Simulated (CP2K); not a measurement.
# C3H6OSi (SMILES CC#C[SiH2]O): PM3

Aim: the energy difference between two shapes of C3H6OSi at PM3, from 2 runs. 

Program for the calculation: CP2K 2026.2.

## Step 1: Starting point

C3H6OSi has 11 atoms, charge 0, and is taken as a singlet. SMILES: `CC#C[SiH2]O`. Geometry: relaxed at GFN2-xTB. This is one conformer, not always the lowest.

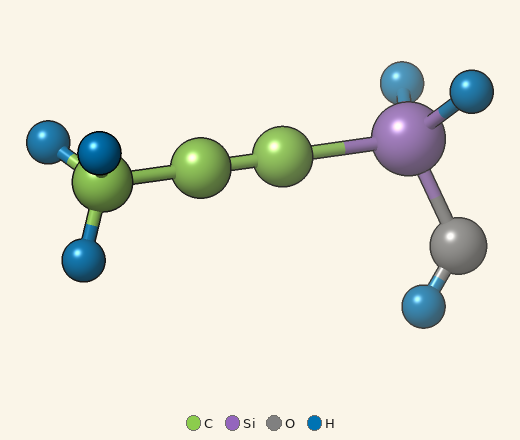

Viewed from a chosen angle; carbon green, silicon purple, oxygen grey, hydrogen blue.

## Step 2: The energy at PM3

Input file molecule.pdb:

```
HETATM    1 C    MOL A   1      -0.349  -1.839   1.605  1.00  0.00           C
HETATM    2 C    MOL A   1      -0.072  -0.698   0.760  1.00  0.00           C
HETATM    3 C    MOL A   1       0.155   0.253   0.056  1.00  0.00           C
HETATM    4 Si   MOL A   1       0.516   1.710  -1.024  1.00  0.00          SI
HETATM    5 O    MOL A   1      -0.172   1.505  -2.490  1.00  0.00           O
HETATM    6 H    MOL A   1       0.582  -2.336   1.876  1.00  0.00           H
HETATM    7 H    MOL A   1      -0.988  -2.549   1.079  1.00  0.00           H
HETATM    8 H    MOL A   1      -0.855  -1.515   2.515  1.00  0.00           H
HETATM    9 H    MOL A   1      -0.073   2.913  -0.435  1.00  0.00           H
HETATM   10 H    MOL A   1       1.958   1.813  -1.246  1.00  0.00           H
HETATM   11 H    MOL A   1      -0.703   0.743  -2.696  1.00  0.00           H
END
```

Input file molecule.inp:

```
&FORCE_EVAL
  METHOD Quickstep
  &DFT
    &QS
      METHOD PM3
      EPS_DEFAULT 1.0E-10
      &SE
        &COULOMB
          CUTOFF [angstrom] 50
          RC_RANGE [angstrom] 0
        &END COULOMB
        &EXCHANGE
          CUTOFF [angstrom] 50
          RC_RANGE [angstrom] 0
        &END EXCHANGE
      &END SE
    &END QS
    ! no periodic images
    &POISSON
      PERIODIC NONE
      POISSON_SOLVER ANALYTIC
    &END POISSON
    &SCF
      SCF_GUESS ATOMIC
      EPS_SCF 1.0E-06
      MAX_SCF 80
      &DIAGONALIZATION
        ALGORITHM STANDARD
      &END DIAGONALIZATION
      &MIXING
        METHOD DIRECT_P_MIXING
        ALPHA 0.4
      &END MIXING
    &END SCF
    ! extra output
    &PRINT
      &MOMENTS
        PERIODIC F
        REFERENCE COM
        MAX_MOMENT 1
      &END MOMENTS
      &MO ON
        ENERGIES T
        OCCUPATION_NUMBERS T
        NDIGITS 6
        &EACH
          QS_SCF 0
        &END EACH
        ADD_LAST NUMERIC
      &END MO
      &HIRSHFELD OFF
      &END HIRSHFELD
    &END PRINT
  &END DFT
  &SUBSYS
    ! vacuum box
    &CELL
      ABC 12.9 15.5 15.2
      PERIODIC NONE
    &END CELL
    &TOPOLOGY
      COORD_FILE_NAME molecule.pdb
      COORD_FILE_FORMAT PDB
      CONN_FILE_FORMAT OFF
      &CENTER_COORDINATES
      &END CENTER_COORDINATES
    &END TOPOLOGY
  &END SUBSYS
&END FORCE_EVAL

&GLOBAL
  PROJECT_NAME molecule
  RUN_TYPE ENERGY
  PRINT_LEVEL MEDIUM
&END GLOBAL
```

The run is started by

```sh
$ OMP_NUM_THREADS=1 cp2k.psmp -i molecule.inp -o molecule.out
```

Standard output:

```text
CP2K| version string:                                       CP2K version 2026.2
[...]
 GLOBAL| Method name                                                        CP2K
[...]
 GLOBAL| Run type                                                         ENERGY
[...]
                             - Atoms:                                         11
[...]
                             - Spherical basis functions:                     26
[...]
 Number of electrons:                                                         28
[...]
     1 P_Mix/Diag. 0.40E+00    0.0     0.87642094       -22.7080940846 -2.27E+01
[...]
    17 DIIS/Diag.  0.13E-06    0.0     0.00000026       -29.9061967697 -3.54E-12
  *** SCF run converged in    17 steps ***
  Core-core repulsion energy [eV]:                           1666.67396318891952
  Core Hamiltonian energy [eV]:                             -1262.00146414576193
  Two-electron integral energy [eV]:                        -2436.92299806554183
  Electronic energy [eV]:                                   -2480.46296317853285
  Total energy [eV]:                                         -813.78899998961333
  Atomic reference energy [eV]:                               812.33066670532401
  Heat of formation [kcal/mol]:                               -33.62996712170058
[...]
 SE_DIPOLE| Moment [Debye]          0.22167631       0.93250954      -0.83724734
 SE_DIPOLE| Derivative [a.u.]       0.00000000       0.00000000       0.00000000
 ENERGY| Total FORCE_EVAL ( QS ) energy [hartree]            -29.906196769685401
[...]
```

Run time: 0.44 s. Hardware: 1 thread of Arm Neoverse N1, shared host; peak memory 0.13 GiB.

## Step 3: The distorted shape

Input file molecule.pdb:

```
HETATM    1 C    MOL A   1      -0.267  -1.777   1.656  1.00  0.00           C
HETATM    2 C    MOL A   1       0.059  -0.909   0.706  1.00  0.00           C
HETATM    3 C    MOL A   1       0.076   0.191   0.169  1.00  0.00           C
HETATM    4 Si   MOL A   1       0.436   1.747  -1.120  1.00  0.00          SI
HETATM    5 O    MOL A   1      -0.286   1.553  -2.509  1.00  0.00           O
HETATM    6 H    MOL A   1       0.561  -2.215   1.941  1.00  0.00           H
HETATM    7 H    MOL A   1      -1.012  -2.502   1.134  1.00  0.00           H
HETATM    8 H    MOL A   1      -0.696  -1.594   2.528  1.00  0.00           H
HETATM    9 H    MOL A   1      -0.090   2.965  -0.499  1.00  0.00           H
HETATM   10 H    MOL A   1       1.959   1.866  -1.139  1.00  0.00           H
HETATM   11 H    MOL A   1      -0.701   0.586  -2.756  1.00  0.00           H
END
```

Input file run.inp:

```
&GLOBAL
    PROJECT_NAME run
    RUN_TYPE ENERGY
    PRINT_LEVEL MEDIUM
&END GLOBAL

&FORCE_EVAL
    METHOD QS
    &DFT
        &QS
            METHOD PM3
            EPS_DEFAULT 1.0E-10
            &SE
                &COULOMB
                    CUTOFF [angstrom] 50
                    RC_RANGE [angstrom] 0
                &END COULOMB
                &EXCHANGE
                    CUTOFF [angstrom] 50
                    RC_RANGE [angstrom] 0
                &END EXCHANGE
            &END SE
        &END QS
        # isolated system
        &POISSON
            PERIODIC NONE
            POISSON_SOLVER ANALYTIC
        &END POISSON
        # SCF settings
        &SCF
            SCF_GUESS ATOMIC
            EPS_SCF 1.0E-06
            MAX_SCF 80
            &DIAGONALIZATION
                ALGORITHM STANDARD
            &END DIAGONALIZATION
            &MIXING
                METHOD DIRECT_P_MIXING
                ALPHA 0.4
            &END MIXING
        &END SCF
        # extra output
        &PRINT
            &MOMENTS
                PERIODIC F
                REFERENCE COM
                MAX_MOMENT 1
            &END MOMENTS
            &MO ON
                ENERGIES T
                OCCUPATION_NUMBERS T
                NDIGITS 6
                &EACH
                    QS_SCF 0
                &END EACH
                ADD_LAST NUMERIC
            &END MO
            &HIRSHFELD OFF
            &END HIRSHFELD
        &END PRINT
    &END DFT
    # atoms, cell and kinds
    &SUBSYS
        &CELL
            ABC 13 15.5 15.3
            PERIODIC NONE
        &END CELL
        &TOPOLOGY
            COORD_FILE_NAME molecule.pdb
            COORD_FILE_FORMAT PDB
            CONN_FILE_FORMAT OFF
            &CENTER_COORDINATES
            &END CENTER_COORDINATES
        &END TOPOLOGY
    &END SUBSYS
&END FORCE_EVAL
```

The run is started by

```sh
$ OMP_NUM_THREADS=1 cp2k.psmp -i run.inp > run.out 2>&1
```

Standard output:

```text
CP2K| version string:                                       CP2K version 2026.2
[...]
 GLOBAL| Method name                                                        CP2K
[...]
 GLOBAL| Run type                                                         ENERGY
[...]
                             - Atoms:                                         11
[...]
                             - Spherical basis functions:                     26
[...]
 Number of electrons:                                                         28
[...]
     1 P_Mix/Diag. 0.40E+00    0.0     0.90211190       -22.6560947221 -2.27E+01
[...]
    17 DIIS/Diag.  0.17E-06    0.0     0.00000025       -29.8136012978 -1.69E-12
  *** SCF run converged in    17 steps ***
  Core-core repulsion energy [eV]:                           1661.54910926797174
  Core Hamiltonian energy [eV]:                             -1261.14882801921431
  Two-electron integral energy [eV]:                        -2423.33926061791271
  Electronic energy [eV]:                                   -2472.81845832817089
  Total energy [eV]:                                         -811.26934906019903
  Atomic reference energy [eV]:                               812.33066670532401
  Heat of formation [kcal/mol]:                                24.47456825935918
[...]
 SE_DIPOLE| Moment [Debye]          0.09802931       0.33789900       0.30917589
 SE_DIPOLE| Derivative [a.u.]       0.00000000       0.00000000       0.00000000
 ENERGY| Total FORCE_EVAL ( QS ) energy [hartree]            -29.813601297779357
[...]
```

Wall time 0.44 s (1 thread of Arm Neoverse N1, shared host); peak memory 0.13 GiB.

## Step 4: Results

Level: PM3.

| quantity | value |
| --- | --- |
| first shape: total energy | -29.90620 Eh |
| first shape: dipole moment | 1.27 D |
| first shape: HOMO energy | -9.66 eV |
| first shape: heat of formation | -33.6 kcal/mol |
| distorted shape: total energy | -29.81360 Eh |
| distorted shape: dipole moment | 0.47 D |
| distorted shape: HOMO energy | -9.54 eV |
| distorted shape: heat of formation | 24.5 kcal/mol |
| energy change with the atoms displaced | 2.520 eV |

**Reading.** With the atoms displaced the energy rises by 2.52 eV (58 kcal/mol). The first shape isn't relaxed at this level, so the change isn't measured from a minimum.
